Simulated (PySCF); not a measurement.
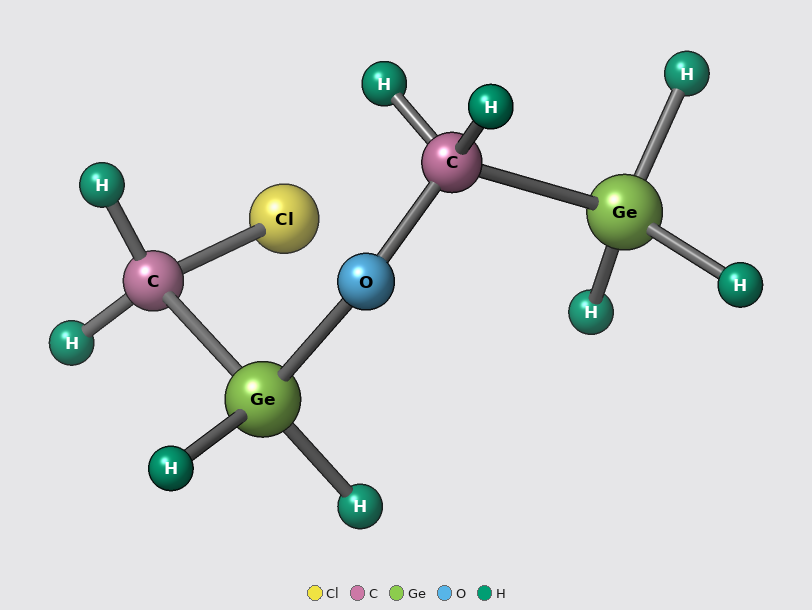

The computed structure is the end point of a GFN2-xTB optimisation. No frequency run is at hand to confirm it as a minimum. Method: B3LYP/pcJ-1 (pcSseg-1 on Ge), gas phase (PySCF 2.14.0).

What does the calculation give?

The species is C₂H₉ClGe₂O (`Cl[CH2][GeH2][O][CH2][GeH3]`).
- dipole moment: 1.86 D

The geometry is semi-empirical. Around Ge such bond lengths and angles can be off by a tenth of an ångström or more and by several degrees, and values that hang on the shape move with them.

Time and hardware: the PySCF run behind this (15 atoms in its input) took 4 min of wall time on one thread of Intel Xeon at 2.5 GHz, with a peak memory of 1.3 GiB. The host was shared with other jobs.
